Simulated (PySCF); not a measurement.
## NMR shielding calculation, with input and output: C5H9ClO2

System: C5H9ClO2.
Method: GIAO CAM-B3LYP/pcSseg-1 NMR shielding, non-relativistic, IEF-PCM cyclohexane (PySCF 2.14.0).

The geometry comes from this level: GFN2-xTB. Figures and captions count atoms from 1; the log counts them from 0 in places.

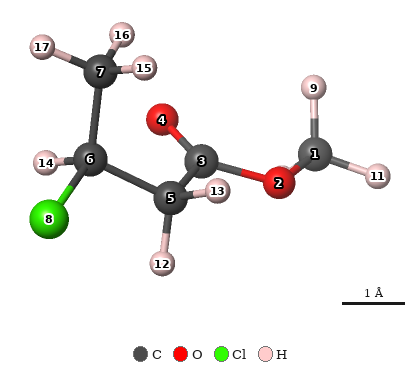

The structure (ball-and-stick view, seen at a tilt; atoms are numbered from 1 in the order of the input).

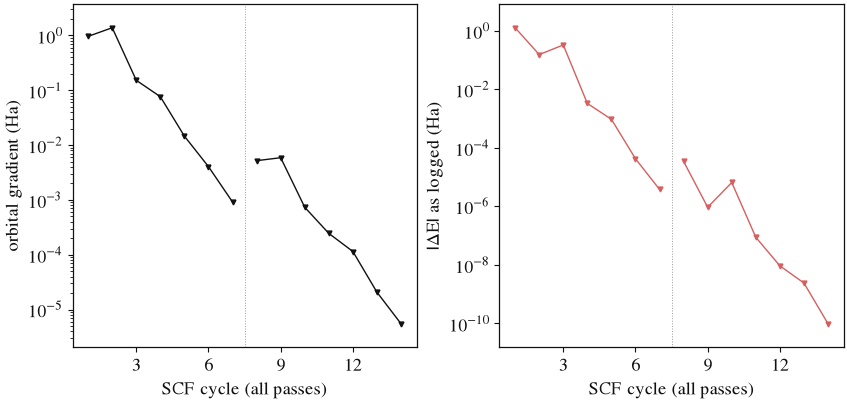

Convergence of the self-consistent field: orbital gradient and size of the energy change against the SCF cycle. The dotted line marks the change from a coarse to the final integration grid. The first 7 cycles use a coarse grid, the final grid takes over at cycle 8, and the field converges after 14 cycles in all.

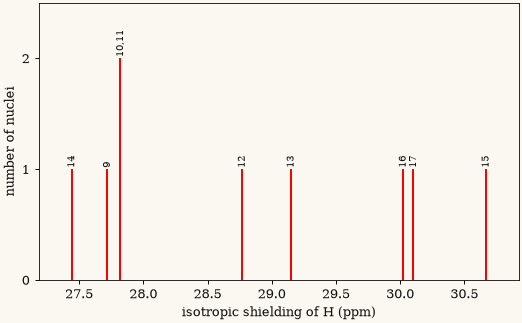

Isotropic shieldings of the hydrogen nuclei in this fixed geometry, labelled by atom number; shielding grows to the right, so chemical shift grows to the left. The least shielded is H14 (27.4 ppm), the most shielded H15 (30.7 ppm).

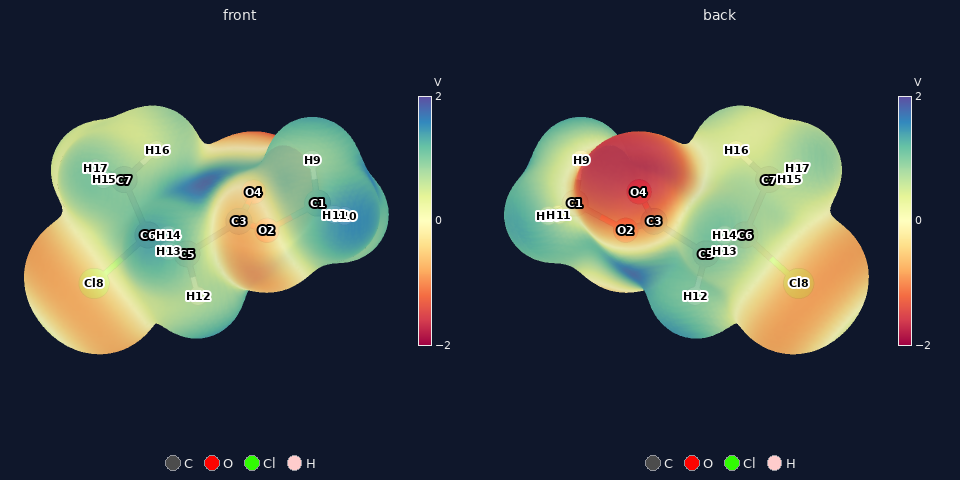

The electrostatic potential painted on the density surface at 0.004 e/bohr³, seen at a tilt and from behind; the colour scale runs from red (negative) to blue (positive). Its dipole moment is 2.94 D.

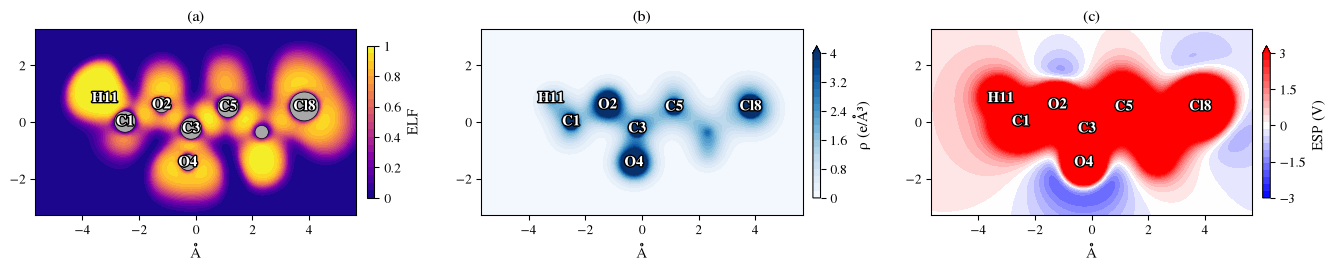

(a) electron localisation function; (b) electron density; (c) electrostatic potential on the plane of atoms C1, O2 and C3. Grey discs, where drawn, cover atomic cores. Atoms in the plane: C, O, Cl and H. C–O (1.20 Å): ρ is about 3.3 e/Å³ halfway; the ELF peaks at about 0.90 between the atoms; a multiple bond by its length, whose ELF region spreads away from the axis. C–C (1.52 Å): ρ at the midpoint is about 1.7 e/Å³; the ELF peaks at about 0.95 between the atoms (a covalent bond). C–H (1.09 Å): ρ at the midpoint is about 2.1 e/Å³; the ELF climbs to about 1 towards the hydrogen, as it does in any bond to H; a covalent bond by its length. C–O (1.34 Å): ρ at the midpoint is about 2.5 e/Å³; the ELF peaks at about 0.90 between the atoms, which marks a shared but strongly polarised pair.

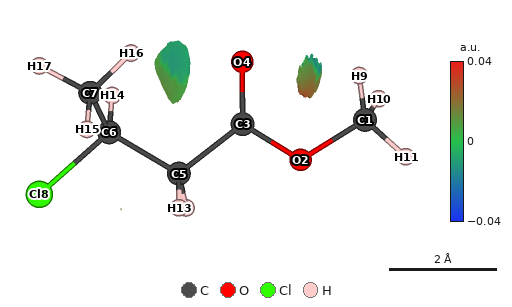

Non-covalent interaction (NCI) plot: the surface where the reduced density gradient is 0.6, for densities under 0.05 a.u., coloured by sign(λ₂)ρ; seen at a tilt.

The input that produced these results follows, with the program's output.

Input file:
```
{"job": {"xc": "CAM-B3LYP", "basis": "pcSseg-1", "solvent": "cyclohexane", "kind": "nmr", "pop": true}, "charge": 0, "multiplicity": 1}
C      2.983124     0.643247    -0.057449
O      1.867179    -0.027250     0.516526
C      0.772839    -0.113534    -0.244945
O      0.689939     0.349981    -1.350451
C     -0.315540    -0.882898     0.475797
C     -1.666410    -0.724144    -0.210056
C     -2.238901     0.672195    -0.060835
Cl    -2.806449    -1.910953     0.509514
H      2.714609     1.668007    -0.321025
H      3.313680     0.124092    -0.959011
H      3.764028     0.633387     0.698106
H     -0.018085    -1.934749     0.482668
H     -0.359225    -0.547744     1.513298
H     -1.578988    -0.989796    -1.266215
H     -2.335232     0.937872     0.989650
H     -1.575026     1.380637    -0.550786
H     -3.218538     0.733678    -0.527741
```

The first line tells a small driver script what to run in PySCF; the rest is the geometry in Å.

Command:
```bash
OMP_NUM_THREADS=1 python <driver script> task.json out
```

What the program printed:
```
coarse grid: 14808 points
cycle   1  E = -806.1673897393  dE =  1.261e+00  |g| = 9.613e-01  |ddm| = 3.525e+00
cycle   2  E = -806.0148741286  dE =  1.525e-01  |g| = 1.382e+00  |ddm| = 1.465e+00
cycle   3  E = -806.3403307705  dE = -3.255e-01  |g| = 1.519e-01  |ddm| = 8.974e-01
cycle   4  E = -806.3436092608  dE = -3.278e-03  |g| = 7.624e-02  |ddm| = 1.277e-01
cycle   5  E = -806.3445476435  dE = -9.384e-04  |g| = 1.453e-02  |ddm| = 4.620e-02
cycle   6  E = -806.3445898835  dE = -4.224e-05  |g| = 4.041e-03  |ddm| = 1.328e-02
cycle   7  E = -806.3445936517  dE = -3.768e-06  |g| = 9.134e-04  |ddm| = 4.111e-03
final grid: 138552 points
cycle   8  E = -806.4259292329  dE = -3.413e-05  |g| = 5.190e-03  |ddm| = 1.630e-02
cycle   9  E = -806.4259283035  dE =  9.294e-07  |g| = 5.880e-03  |ddm| = 7.102e-03
cycle  10  E = -806.4259348194  dE = -6.516e-06  |g| = 7.323e-04  |ddm| = 3.766e-03
cycle  11  E = -806.4259349069  dE = -8.743e-08  |g| = 2.446e-04  |ddm| = 5.280e-04
cycle  12  E = -806.4259349161  dE = -9.261e-09  |g| = 1.143e-04  |ddm| = 2.158e-04
cycle  13  E = -806.4259349185  dE = -2.396e-09  |g| = 2.067e-05  |ddm| = 7.944e-05
cycle  14  E = -806.4259349186  dE = -9.732e-11  |g| = 5.494e-06  |ddm| = 2.551e-05
converged SCF energy = -806.4259349186

GIAO shielding tensors (ppm)
atom      isotropic    diamagn.    paramagn.     s11        s22        s33       span
  0 C      130.282     241.685    -111.403     99.553    113.896    177.397     77.844
  1 O      145.915     402.022    -256.107    -46.187    232.086    251.846    298.033
  2 C        1.108     253.526    -252.418    -96.995     31.541     68.779    165.774
  3 O      -92.033     406.176    -498.209   -384.993   -221.895    330.788    715.781
  4 C      135.910     250.882    -114.972    110.218    124.525    172.985     62.766
  5 C      126.540     244.207    -117.667     96.085    119.192    164.343     68.258
  6 C      158.229     246.924     -88.695    142.829    147.810    184.050     41.221
  7 Cl     778.676    1146.100    -367.423    554.145    711.325   1070.559    516.415
  8 H       27.719      28.757      -1.037     23.844     25.817     33.497      9.653
  9 H       27.802      27.793       0.009     23.963     25.567     33.877      9.914
 10 H       27.841      27.173       0.667     23.928     26.194     33.400      9.472
 11 H       28.769      30.357      -1.588     23.802     29.698     32.808      9.006
 12 H       29.150      31.942      -2.792     25.278     29.460     32.711      7.433
 13 H       27.442      30.337      -2.895     22.817     27.278     32.229      9.412
 14 H       30.669      29.994       0.675     27.859     28.580     35.567      7.708
 15 H       30.023      31.316      -1.293     24.625     29.743     35.700     11.075
 16 H       30.103      28.541       1.562     25.841     27.879     36.590     10.749
```

Summary:

```tsv
quantity	value
outcome	converged
total energy	−806.425935 hartree
HOMO	−9.64 eV
LUMO	1.35 eV
dipole moment	2.94 D
isotropic shielding, C	1.1 to 158.2 ppm
isotropic shielding, O	−92.0 to 145.9 ppm
isotropic shielding, Cl	778.7 ppm
isotropic shielding, H	27.4 to 30.7 ppm
hardware	1 CPU thread, shared host
wall time	39 s
peak memory	1.1 GiB
```

Hardware used: one thread of AMD EPYC 7B13. The machine was shared with other jobs.
